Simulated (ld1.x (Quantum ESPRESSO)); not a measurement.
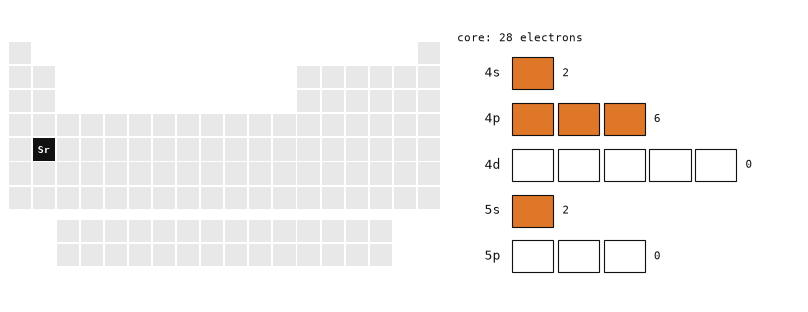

Figure 1. Left, the place of strontium in the periodic table; right, the valence shells of the reference configuration: a box for each of the 2l + 1 orbitals, shaded by the share of the shell that is filled, with the electron count at the right.

## Pseudopotential generation for Sr (part 1 of 2)

- system: strontium (Sr, Z = 38), core [Ar] 3d10, reference valence 4s2 4p6 4d0 5s2 5p0, valence charge 10.
- method: TM potential, PBEsol, fully relativistic, made with ld1.x (Quantum ESPRESSO) 7.5

Input file:
```
 &input
   title='Sr', zed=38., rel=2, dft='PBESOL', iswitch=3,
   config='[Kr] 4d0 5s2 5p0', rel_dist='average',
   nld=5, rlderiv=2.45, eminld=-5.0, emaxld=5.0, deld=0.02
 /
 &inputp
   pseudotype=2, tm=.true., lloc=0,
   nlcc=.true.,
   file_pseudopw='Sr.UPF', file_wfcaegen='ae.wfc', file_wfcncgen='nc.wfc', file_beta='beta', file_chi='chi'
 /
3
4P  2  1   6.00   0.00  1.50  1.50  0.0
4D  3  2   0.00   0.00  2.25  2.25  0.0
4S  1  0   2.00   0.00  1.95  1.95  0.0
 &test
   configts(1)='4s2 4p6 4d0 5s2 5p0'
 /
```

Input of the test run:
```
 &input
   title='Sr', zed=38., rel=2, dft='PBESOL', iswitch=2,
   config='[Kr] 4d0 5s2 5p0', rel_dist='average'
 /
 &test
   file_pseudo='Sr.UPF', nconf=8,
   configts(1)='4s2 4p6 4d0 5s2 5p0',
   configts(2)='4s2 4p6 4d0 5s1 5p0',
   configts(3)='4s2 4p6 4d0 5s0 5p0',
   configts(4)='4s2 4p6 4d0 5s1.5 5p0',
   configts(5)='4s2 4p6 4d0 5s0 5p2',
   configts(6)='4s2 4p6 4d0 5s1 5p1',
   configts(7)='4s2 4p6 4d1 5s0 5p0',
   configts(8)='4s2 4p6 4d1 5s1 5p0'
 /
```

Run as:
```bash
ld1.x < Sr.in > Sr.out
```

The program's output:
```
     Program LD1 v.7.5
     --------------------------- All-electron run ----------------------------

     Sr
     dirac relativistic calculation

     atomic number is 38.00
     dft =PBESOL   lsd =0 sic =0 latt =0  beta=0.20 tr2=1.0E-14
     Exchange-correlation= PBESOL
                           (   1   4  10   8   0   0   0)
     mesh =1221 r(mesh) = 100.72700 a.u. xmin = -7.00 dx = 0.01250
     1 Ry =  13.60569312 eV, c = 137.03599908

     n l j   nl                  e(Ry)          e(Ha)          e(eV)
     Spin orbit split results
     1 0 0.5 1S 1( 2.00)     -1170.0909      -585.0455    -15919.8983
     2 0 0.5 2S 1( 2.00)      -158.4202       -79.2101     -2155.4161
     2 1 0.5 2P 1( 2.00)      -144.2008       -72.1004     -1961.9513
     2 1 1.5 2P 1( 4.00)      -139.1783       -69.5892     -1893.6173
     3 0 0.5 3S 1( 2.00)       -24.4842       -12.2421      -333.1243
     3 1 0.5 3P 1( 2.00)       -19.3223        -9.6612      -262.8938
     3 1 1.5 3P 1( 4.00)       -18.5518        -9.2759      -252.4097
     4 0 0.5 4S 1( 2.00)        -3.0030        -1.5015       -40.8577
     4 1 0.5 4P 1( 2.00)        -1.7340        -0.8670       -23.5925
     4 1 1.5 4P 1( 4.00)        -1.6483        -0.8241       -22.4257
     3 2 1.5 3D 1( 4.00)        -9.4840        -4.7420      -129.0371
     3 2 2.5 3D 1( 6.00)        -9.3495        -4.6748      -127.2068
     4 2 1.5 4D 1( 0.00)        -0.0967        -0.0484        -1.3163
     4 2 2.5 4D 1( 0.00)        -0.0933        -0.0467        -1.2696
     5 0 0.5 5S 1( 2.00)        -0.2599        -0.1299        -3.5356
     5 1 0.5 5P 1( 0.00)        -0.0964        -0.0482        -1.3121
     5 1 1.5 5P 1( 0.00)        -0.0917        -0.0459        -1.2477
     Averaged results
     1 0     1S 1( 2.00)     -1170.0909      -585.0455    -15919.8983
     2 0     2S 1( 2.00)      -158.4202       -79.2101     -2155.4161
     2 1     2P 1( 6.00)      -140.8525       -70.4262     -1916.3953
     3 0     3S 1( 2.00)       -24.4842       -12.2421      -333.1243
     3 1     3P 1( 6.00)       -18.8086        -9.4043      -255.9044
     4 0     4S 1( 2.00)        -3.0030        -1.5015       -40.8577
     4 1     4P 1( 6.00)        -1.6768        -0.8384       -22.8147
     3 2     3D 1(10.00)        -9.4033        -4.7017      -127.9389
     4 2     4D 1( 0.00)        -0.0947        -0.0473        -1.2883
     5 0     5S 1( 2.00)        -0.2599        -0.1299        -3.5356
     5 1     5P 1( 0.00)        -0.0933        -0.0466        -1.2691

     final scf error:  4.9E-15 reached in  28 iterations

     Etot =   -6355.761101 Ry,   -3177.880551 Ha,  -86474.535106 eV

     Ekin =    6546.481415 Ry,    3273.240708 Ha,   89069.417172 eV
     Encl =  -15341.710231 Ry,   -7670.855115 Ha, -208734.601381 eV
     Eh   =    2645.721580 Ry,    1322.860790 Ha,   35996.875905 eV
     Exc  =    -206.253866 Ry,    -103.126933 Ha,   -2806.226802 eV

     normalization and overlap integrals

     s(1S/1S) =  1.000000  <r> =   0.0392  <r2> =    0.0021  r(max) =   0.0257
     s(2S/2S) =  1.000000  <r> =   0.1723  <r2> =    0.0350  r(max) =   0.1459
     s(2P/2P) =  1.000000  <r> =   0.1475  <r2> =    0.0267  r(max) =   0.1136
     s(2P/2P) =  1.000000  <r> =   0.1517  <r2> =    0.0281  r(max) =   0.1165
     s(3S/3S) =  1.000000  <r> =   0.4923  <r2> =    0.2784  r(max) =   0.4382
     s(3P/3P) =  1.000000  <r> =   0.4916  <r2> =    0.2825  r(max) =   0.4274
     s(3P/3P) =  1.000000  <r> =   0.5021  <r2> =    0.2944  r(max) =   0.4328
     s(4S/4S) =  1.000000  <r> =   1.3569  <r2> =    2.0943  r(max) =   1.1911
     s(4P/4P) =  1.000000  <r> =   1.5449  <r2> =    2.7538  r(max) =   1.3164
     s(4P/4P) =  1.000000  <r> =   1.5791  <r2> =    2.8784  r(max) =   1.3330
     s(3D/3D) =  1.000000  <r> =   0.4963  <r2> =    0.3005  r(max) =   0.3772
     s(3D/3D) =  1.000000  <r> =   0.5000  <r2> =    0.3048  r(max) =   0.3772
     s(4D/4D) =  1.000000  <r> =   3.4790  <r2> =   15.7237  r(max) =   2.0905
     s(4D/4D) =  1.000000  <r> =   3.5292  <r2> =   16.1827  r(max) =   2.1168
     s(5S/5S) =  1.000000  <r> =   4.3159  <r2> =   21.2138  r(max) =   3.6690
     s(5P/5P) =  1.000000  <r> =   5.7858  <r2> =   38.6137  r(max) =   4.7703
     s(5P/5P) =  1.000000  <r> =   5.8992  <r2> =   40.1445  r(max) =   4.8911

     ------------------------ End of All-electron run ------------------------

     --------------------- Generating NC pseudopotential ---------------------

      Generating local pot.: lloc=0, matching radius rcloc =   1.9500

      Computing core charge for nlcc:

       r > 0.88 : true rho core
       r < 0.88 : rho core = a sin(br)/r    a=  15.82  b=   3.06

      Integrated core pseudo-charge :   7.82

     Fully relativistic calculation: |psi|^2

     Wfc 4P LC norm =  0.99985725 SC norm =  0.00014245 missing  0.00000030

     Wfc 4P LC norm =  0.99986260 SC norm =  0.00013590 missing  0.00000150

     Wfc 4D LC norm =  0.99996418 SC norm =  0.00003509 missing  0.00000073

     Wfc 4D LC norm =  0.99996512 SC norm =  0.00002840 missing  0.00000648

      Wfc   4P  rcut= 1.510  Using Troullier-Martins method

      Wfc   4P  rcut= 1.510  Using Troullier-Martins method

      Wfc   4D  rcut= 2.253  Using Troullier-Martins method

      Wfc   4D  rcut= 2.253  Using Troullier-Martins method

     ------------------- End of pseudopotential generation -------------------

     --------------------------- All-electron run ----------------------------

     Sr
     dirac relativistic calculation

     atomic number is 38.00
     dft =PBESOL   lsd =0 sic =0 latt =0  beta=0.20 tr2=1.0E-14
     Exchange-correlation= PBESOL
                           (   1   4  10   8   0   0   0)
     mesh =1221 r(mesh) = 100.72700 a.u. xmin = -7.00 dx = 0.01250
     1 Ry =  13.60569312 eV, c = 137.03599908

     n l j   nl                  e(Ry)          e(Ha)          e(eV)
     Spin orbit split results
     1 0 0.5 1S 1( 2.00)     -1170.0909      -585.0455    -15919.8983
     2 0 0.5 2S 1( 2.00)      -158.4202       -79.2101     -2155.4161
     2 1 0.5 2P 1( 2.00)      -144.2008       -72.1004     -1961.9513
     2 1 1.5 2P 1( 4.00)      -139.1783       -69.5892     -1893.6173
     3 0 0.5 3S 1( 2.00)       -24.4842       -12.2421      -333.1243
     3 1 0.5 3P 1( 2.00)       -19.3223        -9.6612      -262.8938
     3 1 1.5 3P 1( 4.00)       -18.5518        -9.2759      -252.4097
     4 0 0.5 4S 1( 2.00)        -3.0030        -1.5015       -40.8577
     4 1 0.5 4P 1( 2.00)        -1.7340        -0.8670       -23.5925
     4 1 1.5 4P 1( 4.00)        -1.6483        -0.8241       -22.4257
     3 2 1.5 3D 1( 4.00)        -9.4840        -4.7420      -129.0371
     3 2 2.5 3D 1( 6.00)        -9.3495        -4.6748      -127.2068
     4 2 1.5 4D 1( 0.00)        -0.0967        -0.0484        -1.3163
     4 2 2.5 4D 1( 0.00)        -0.0933        -0.0467        -1.2696
     5 0 0.5 5S 1( 2.00)        -0.2599        -0.1299        -3.5356
     5 1 0.5 5P 1( 0.00)        -0.0964        -0.0482        -1.3121
     5 1 1.5 5P 1( 0.00)        -0.0917        -0.0459        -1.2477
     Averaged results
     1 0     1S 1( 2.00)     -1170.0909      -585.0455    -15919.8983
     2 0     2S 1( 2.00)      -158.4202       -79.2101     -2155.4161
     2 1     2P 1( 6.00)      -140.8525       -70.4262     -1916.3953
     3 0     3S 1( 2.00)       -24.4842       -12.2421      -333.1243
     3 1     3P 1( 6.00)       -18.8086        -9.4043      -255.9044
     4 0     4S 1( 2.00)        -3.0030        -1.5015       -40.8577
     4 1     4P 1( 6.00)        -1.6768        -0.8384       -22.8147
     3 2     3D 1(10.00)        -9.4033        -4.7017      -127.9389
     4 2     4D 1( 0.00)        -0.0947        -0.0473        -1.2883
     5 0     5S 1( 2.00)        -0.2599        -0.1299        -3.5356
     5 1     5P 1( 0.00)        -0.0933        -0.0466        -1.2691

     final scf error:  4.9E-15 reached in  28 iterations

     Etot =   -6355.761101 Ry,   -3177.880551 Ha,  -86474.535106 eV

     Ekin =    6546.481415 Ry,    3273.240708 Ha,   89069.417172 eV
     Encl =  -15341.710231 Ry,   -7670.855115 Ha, -208734.601381 eV
     Eh   =    2645.721580 Ry,    1322.860790 Ha,   35996.875905 eV
     Exc  =    -206.253866 Ry,    -103.126933 Ha,   -2806.226802 eV

     normalization and overlap integrals

     s(1S/1S) =  1.000000  <r> =   0.0392  <r2> =    0.0021  r(max) =   0.0257
     s(2S/2S) =  1.000000  <r> =   0.1723  <r2> =    0.0350  r(max) =   0.1459
     s(2P/2P) =  1.000000  <r> =   0.1475  <r2> =    0.0267  r(max) =   0.1136
     s(2P/2P) =  1.000000  <r> =   0.1517  <r2> =    0.0281  r(max) =   0.1165
     s(3S/3S) =  1.000000  <r> =   0.4923  <r2> =    0.2784  r(max) =   0.4382
     s(3P/3P) =  1.000000  <r> =   0.4916  <r2> =    0.2825  r(max) =   0.4274
     s(3P/3P) =  1.000000  <r> =   0.5021  <r2> =    0.2944  r(max) =   0.4328
     s(4S/4S) =  1.000000  <r> =   1.3569  <r2> =    2.0943  r(max) =   1.1911
     s(4P/4P) =  1.000000  <r> =   1.5449  <r2> =    2.7538  r(max) =   1.3164
     s(4P/4P) =  1.000000  <r> =   1.5791  <r2> =    2.8784  r(max) =   1.3330
     s(3D/3D) =  1.000000  <r> =   0.4963  <r2> =    0.3005  r(max) =   0.3772
     s(3D/3D) =  1.000000  <r> =   0.5000  <r2> =    0.3048  r(max) =   0.3772
     s(4D/4D) =  1.000000  <r> =   3.4790  <r2> =   15.7237  r(max) =   2.0905
     s(4D/4D) =  1.000000  <r> =   3.5292  <r2> =   16.1827  r(max) =   2.1168
     s(5S/5S) =  1.000000  <r> =   4.3159  <r2> =   21.2138  r(max) =   3.6690
     s(5P/5P) =  1.000000  <r> =   5.7858  <r2> =   38.6137  r(max) =   4.7703
     s(5P/5P) =  1.000000  <r> =   5.8992  <r2> =   40.1445  r(max) =   4.8911

     ------------------------ End of All-electron run ------------------------

     Computing logarithmic derivative in   2.44412
     Computing logarithmic derivative in   2.44412
     Computing the partial wave expansion
       no projector for channel:   0
     R is outside the sphere for l=    1 j= 0.50
     R is outside the sphere for l=    1 j= 1.50
     R is outside the sphere for l=    2 j= 1.50
     R is outside the sphere for l=    2 j= 2.50

     ---------------------- Testing the pseudopotential ----------------------

     Sr
     dirac relativistic calculation

     atomic number is 38.00   valence charge is 10.00
     dft =PBESOL   lsd =0 sic =0 latt =0  beta=0.20 tr2=1.0E-14
     mesh =1221 r(mesh) = 100.72700 xmin = -7.00 dx = 0.01250

     n l  j  nl             e AE (Ry)       e PS (Ry)    De AE-PS (Ry)
     1 0 0.5 4S   1( 2.00)       -3.00299       -3.00299        0.00000
     2 1 0.5 4P   1( 2.00)       -1.73401       -1.73401       -0.00001
     2 1 1.5 4P   1( 4.00)       -1.64826       -1.64829        0.00003
     3 2 1.5 4D   1( 0.00)       -0.09674       -0.09674       -0.00001
     3 2 2.5 4D   1( 0.00)       -0.09332       -0.09332        0.00000
     2 0 0.5 5S   1( 2.00)       -0.25986       -0.28212        0.02226  !
     3 1 0.5 5P   1( 0.00)       -0.09644       -0.09981        0.00338
     3 1 1.5 5P   1( 0.00)       -0.09170       -0.09611        0.00441

     eps = 8.3E-15  iter = 15

     Etot =   -6355.761101 Ry,   -3177.880551 Ha,  -86474.535106 eV
     Etotps =   -74.046060 Ry,     -37.023030 Ha,   -1007.447974 eV

     Ekin =      17.246759 Ry,       8.623380 Ha,     234.654111 eV
     Encl =    -116.728215 Ry,     -58.364108 Ha,   -1588.168278 eV
     Ehrt =      48.004827 Ry,      24.002413 Ha,     653.138943 eV
     Ecxc =     -21.661703 Ry,     -10.830852 Ha,    -294.722486 eV
     (Ecc =     -11.411634 Ry,      -5.705817 Ha,    -155.263188 eV)
     Epseu=      -0.907728 Ry,      -0.453864 Ha,     -12.350265 eV

     ---------------------- End of pseudopotential test ----------------------
```

Output of the test run (extracts):
```
     ---------------------- Testing the pseudopotential ----------------------

     Sr
     dirac relativistic calculation

     atomic number is 38.00   valence charge is 10.00
     dft =PBESOL   lsd =0 sic =0 latt =0  beta=0.20 tr2=1.0E-14
     mesh =1221 r(mesh) = 100.72700 xmin = -7.00 dx = 0.01250

     n l  j  nl             e AE (Ry)       e PS (Ry)    De AE-PS (Ry)
     1 0 0.5 4S   1( 2.00)       -3.00299       -3.00299        0.00000
     2 1 0.5 4P   1( 2.00)       -1.73401       -1.73401       -0.00001
     2 1 1.5 4P   1( 4.00)       -1.64826       -1.64829        0.00003
     3 2 1.5 4D   1( 0.00)       -0.09674       -0.09674       -0.00001
     3 2 2.5 4D   1( 0.00)       -0.09332       -0.09332        0.00000
     2 0 0.5 5S   1( 2.00)       -0.25986       -0.28212        0.02226  !
     3 1 0.5 5P   1( 0.00)       -0.09644       -0.09981        0.00338
     3 1 1.5 5P   1( 0.00)       -0.09170       -0.09611        0.00441

     eps = 1.0E-14  iter = 15

     Etot =   -6355.761101 Ry,   -3177.880551 Ha,  -86474.535106 eV
     Etotps =   -74.046061 Ry,     -37.023030 Ha,   -1007.447977 eV

     Ekin =      17.246759 Ry,       8.623379 Ha,     234.654108 eV
     Encl =    -116.728215 Ry,     -58.364108 Ha,   -1588.168279 eV
     Ehrt =      48.004827 Ry,      24.002413 Ha,     653.138944 eV
     Ecxc =     -21.661703 Ry,     -10.830852 Ha,    -294.722486 eV
     (Ecc =     -11.411634 Ry,      -5.705817 Ha,    -155.263188 eV)
     Epseu=      -0.907728 Ry,      -0.453864 Ha,     -12.350264 eV

     ---------------------- End of pseudopotential test ----------------------

     ---------------------- Testing the pseudopotential ----------------------

     Sr
     dirac relativistic calculation

     atomic number is 38.00   valence charge is 10.00
     dft =PBESOL   lsd =0 sic =0 latt =0  beta=0.20 tr2=1.0E-14
     mesh =1221 r(mesh) = 100.72700 xmin = -7.00 dx = 0.01250

     n l  j  nl             e AE (Ry)       e PS (Ry)    De AE-PS (Ry)
     1 0 0.5 4S   1( 2.00)       -3.46965       -3.50115        0.03150  !
     2 1 0.5 4P   1( 2.00)       -2.19798       -2.22714        0.02916  !
     2 1 1.5 4P   1( 4.00)       -2.11167       -2.14060        0.02893  !
     3 2 1.5 4D   1( 0.00)       -0.50208       -0.53138        0.02930  !
     3 2 2.5 4D   1( 0.00)       -0.49720       -0.52660        0.02940  !
     2 0 0.5 5S   1( 1.00)       -0.61297       -0.68002        0.06705  !
     3 1 0.5 5P   1( 0.00)       -0.40238       -0.44609        0.04371  !
     3 1 1.5 5P   1( 0.00)       -0.39433       -0.44034        0.04601  !

     eps = 1.6E-15  iter = 14

     Etot =   -6355.327798 Ry,   -3177.663899 Ha,  -86468.639709 eV
     Etotps =   -73.570038 Ry,     -36.785019 Ha,   -1000.971355 eV
     dEtot_ae =       0.433304 Ry
     dEtot_ps =       0.476023 Ry,   Delta E=      -0.042719 Ry

     Ekin =      17.041332 Ry,       8.520666 Ha,     231.859140 eV
     Encl =    -111.832544 Ry,     -55.916272 Ha,   -1521.559270 eV
     Ehrt =      43.402572 Ry,      21.701286 Ha,     590.522071 eV
     Ecxc =     -21.258513 Ry,     -10.629256 Ha,    -289.236803 eV
     (Ecc =     -11.411634 Ry,      -5.705817 Ha,    -155.263188 eV)
     Epseu=      -0.922885 Ry,      -0.461443 Ha,     -12.556494 eV

     ---------------------- End of pseudopotential test ----------------------

     ---------------------- Testing the pseudopotential ----------------------

     Sr
     dirac relativistic calculation

     atomic number is 38.00   valence charge is 10.00
     dft =PBESOL   lsd =0 sic =0 latt =0  beta=0.20 tr2=1.0E-14
     mesh =1221 r(mesh) = 100.72700 xmin = -7.00 dx = 0.01250

     n l  j  nl             e AE (Ry)       e PS (Ry)    De AE-PS (Ry)
     1 0 0.5 4S   1( 2.00)       -4.01949       -4.08731        0.06783  !
     2 1 0.5 4P   1( 2.00)       -2.74183       -2.80390        0.06207  !
     2 1 1.5 4P   1( 4.00)       -2.65436       -2.71587        0.06152  !
     3 2 1.5 4D   1( 0.00)       -0.97520       -1.04079        0.06558  !
     3 2 2.5 4D   1( 0.00)       -0.96887       -1.03485        0.06598  !
     2 0 0.5 5S   1( 0.00)       -0.98696       -1.12776        0.14080  !
     3 1 0.5 5P   1( 0.00)       -0.71966       -0.40451       -0.31515  !
     3 1 1.5 5P   1( 0.00)       -0.70720       -0.40271       -0.30448  !

     eps = 8.8E-15  iter = 12

     Etot =   -6354.527073 Ry,   -3177.263537 Ha,  -86457.745298 eV
     Etotps =   -72.669457 Ry,     -36.334729 Ha,    -988.718333 eV
     dEtot_ae =       1.234028 Ry
     dEtot_ps =       1.376603 Ry,   Delta E=      -0.142575 Ry

     Ekin =      16.671836 Ry,       8.335918 Ha,     226.831886 eV
     Encl =    -106.093476 Ry,     -53.046738 Ha,   -1443.475280 eV
     Ehrt =      38.501837 Ry,      19.250919 Ha,     523.844181 eV
     Ecxc =     -20.798214 Ry,     -10.399107 Ha,    -282.974118 eV
     (Ecc =     -11.411634 Ry,      -5.705817 Ha,    -155.263188 eV)
     Epseu=      -0.951440 Ry,      -0.475720 Ha,     -12.945003 eV

     ---------------------- End of pseudopotential test ----------------------

     ---------------------- Testing the pseudopotential ----------------------

     Sr
     dirac relativistic calculation

     atomic number is 38.00   valence charge is 10.00
     dft =PBESOL   lsd =0 sic =0 latt =0  beta=0.20 tr2=1.0E-14
     mesh =1221 r(mesh) = 100.72700 xmin = -7.00 dx = 0.01250

     n l  j  nl             e AE (Ry)       e PS (Ry)    De AE-PS (Ry)
     1 0 0.5 4S   1( 2.00)       -3.22465       -3.23974        0.01508  !
     2 1 0.5 4P   1( 2.00)       -1.95463       -1.96874        0.01411  !
     2 1 1.5 4P   1( 4.00)       -1.86866       -1.88268        0.01402  !
     3 2 1.5 4D   1( 0.00)       -0.28933       -0.30299        0.01366  !
     3 2 2.5 4D   1( 0.00)       -0.28515       -0.29884        0.01369  !
     2 0 0.5 5S   1( 1.50)       -0.43174       -0.47350        0.04176  !
     3 1 0.5 5P   1( 0.00)       -0.24425       -0.26446        0.02021  !
     3 1 1.5 5P   1( 0.00)       -0.23784       -0.25963        0.02179  !

     eps = 8.1E-15  iter = 14

     Etot =   -6355.588706 Ry,   -3177.794353 Ha,  -86472.189549 eV
     Etotps =   -73.857851 Ry,     -36.928925 Ha,   -1004.887250 eV
     dEtot_ae =       0.172395 Ry
     dEtot_ps =       0.188210 Ry,   Delta E=      -0.015815 Ry

     Ekin =      17.164087 Ry,       8.582043 Ha,     233.529299 eV
     Encl =    -114.399322 Ry,     -57.199661 Ha,   -1556.482075 eV
     Ehrt =      45.760932 Ry,      22.880466 Ha,     622.609195 eV
     Ecxc =     -21.469728 Ry,     -10.734864 Ha,    -292.110531 eV
     (Ecc =     -11.411634 Ry,      -5.705817 Ha,    -155.263188 eV)
     Epseu=      -0.913819 Ry,      -0.456909 Ha,     -12.433138 eV

     ---------------------- End of pseudopotential test ----------------------
```

(Continued in part 2.) Outcome of the run: generated, with a ghost state; the Bessel test doesn't meet the 4p3/2 level; the pseudo-atom misses its reference levels by up to 0.30 eV (5s, which has no pseudo-wave of its own).

Run time: the run behind this took 1.6 s on one thread (processor not recorded).
